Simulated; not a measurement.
# Cs3B2H9: from a guess to a relaxed structure

Aim: relax a trial structure of Cs3B2H9 and see where it ends.

Method: DFT PBE, scalar-relativistic, plane waves, PAW.

## (1) The system as given

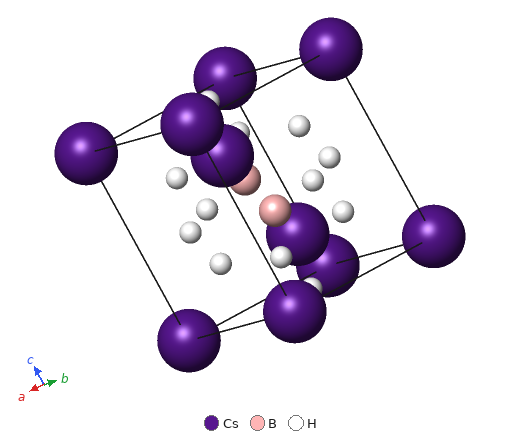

The starting structure, seen slightly off an axis (caesium purple, boron pink, hydrogen white). Atoms on the faces are drawn again on the opposite ones.

As a file:

```cif
data_structure
_symmetry_space_group_name_H-M 'R-3m:H'
_symmetry_Int_Tables_number 166
_cell_length_a 7.1726
_cell_length_b 7.1726
_cell_length_c 27.1122
_cell_angle_alpha 90.000
_cell_angle_beta 90.000
_cell_angle_gamma 120.000
_cell_volume 1207.93
loop_
_atom_site_label
_atom_site_type_symbol
_atom_site_symmetry_multiplicity
_atom_site_Wyckoff_symbol
_atom_site_fract_x
_atom_site_fract_y
_atom_site_fract_z
_atom_site_occupancy
Cs1 Cs 3 a 0.00000 0.00000 0.00000 1
Cs2 Cs 6 c 0.00000 0.00000 0.77778 1
B1 B 6 c 0.66667 0.33333 0.72222 1
H1 H 9 e 0.50000 0.50000 0.00000 1
H2 H 18 h 0.50000 0.50000 0.77778 1
```

A structure generator made this guess: perovskite family, AX3 layers stacked ABA|B (R-3m, No. 166). Lengths come from tabulated atomic sizes and are only a guess.

## (2) The guess as it stands, on a coarse mesh

Input file input.yaml:

```yaml
crystal:
  lattice:
    - [3.586275, 2.07053684, 9.037413]
    - [-3.586275, 2.07053684, 9.037413]
    - [0.0, -4.14107367, 9.037413]
  atoms:
    - { symbol: Cs, position: [0.0, 0.0, 0.0] }
    - { symbol: Cs, position: [0.77777778, 0.77777778, 0.77777778] }
    - { symbol: Cs, position: [0.22222222, 0.22222222, 0.22222222] }
    - { symbol: B, position: [0.38888889, 0.38888889, 0.38888889] }
    - { symbol: B, position: [0.61111111, 0.61111111, 0.61111111] }
    - { symbol: H, position: [0.5, 0.0, 0.5] }
    - { symbol: H, position: [0.5, 0.5, 0.0] }
    - { symbol: H, position: [0.0, 0.5, 0.5] }
    - { symbol: H, position: [0.27777778, 0.77777778, 0.27777778] }
    - { symbol: H, position: [0.27777778, 0.27777778, 0.77777778] }
    - { symbol: H, position: [0.77777778, 0.27777778, 0.27777778] }
    - { symbol: H, position: [0.72222222, 0.22222222, 0.72222222] }
    - { symbol: H, position: [0.72222222, 0.72222222, 0.22222222] }
    - { symbol: H, position: [0.22222222, 0.72222222, 0.72222222] }
basis:
  ecutwfc: 420
kpoints:
  mp_grid: { grid: [3, 3, 3] }
hamiltonian:
  xc: pbe
scf:
  occupations: { method: gaussian, width: 0.1 }
  lower_state_search: "off"
output:
  forces: true
  stress: true
  eigenvalues: true
```

Command:

```bash
> dft run input.yaml --threads 1 --pin off --max-ram 2560MiB --backend cpu --events-out ev --progress --plain --runs-dir out
```

The program printed, shortened:

```text
Warning: RAYON_NUM_THREADS=1 ignored (pool sized by the plan → 1); use --threads N
[...]
Pseudopotentials: kind: paw
Pseudopotential: Cs, paw, valence charge 9, recommended cutoff 420 eV (normal), Cs.paw
Pseudopotential: B, paw, valence charge 3, recommended cutoff 420 eV (normal), B.paw
Pseudopotential: H, paw, valence charge 1, recommended cutoff 420 eV (normal), H.paw
Functional definition: PBE
[...]
Crystal: 14 atoms, lattice volume = 402.645 Å³
Basis set: ecut = 420 eV, 7861 PW (Γ), exchange–correlation on 144×144×144 points (8 copies of the dense FFT grid, shifted against one another)
Bands: 35, of which v1, the nominal top of the filled ones, is band 21 counted from 1 (20 counted from 0)
Symmetry: 12 space group operations
[...]
Entropy (-TS):   -0.059934 eV (-4.281 meV/atom)
Fermi energy:    -0.695247 eV
[...]
--- Forces (eV/Å), atoms counted from 1 ---
  atom   1  Cs     0.00000000     0.00000000     0.00000000
  atom   2  Cs     0.00000000    -0.00000000    -0.05121376
  atom   3  Cs     0.00000000     0.00000000     0.05121376
  atom   4  B      0.00000000     0.00000000     0.45146154
  atom   5  B      0.00000000    -0.00000000    -0.45146154
  atom   6  H      0.00000000     0.00000000     0.00000000
  atom   7  H      0.00000000     0.00000000     0.00000000
  atom   8  H     -0.00000000     0.00000000     0.00000000
[...]
--- Stress (GPa, compression-positive) ---
       -5.207749       0.000000       0.000000
        0.000000      -5.207749      -0.000000
       -0.000000      -0.000000      -5.216697
  P = ⅓ Tr σ = -5.2107 GPa (-52.107 kbar)
--- Band table (eV; the first three rows and the last of 6) ---
[...]
```

Wall time 12 s (1 thread of Intel Xeon at 2.70GHz, shared host); peak memory 0.72 GiB.

From the probe: pressure -5.2 GPa, largest force 0.88 eV/Å, gap on this mesh none (metal). A guess like this is first relaxed loosely on the coarse mesh.

(Part 1 of 4 ends here.)
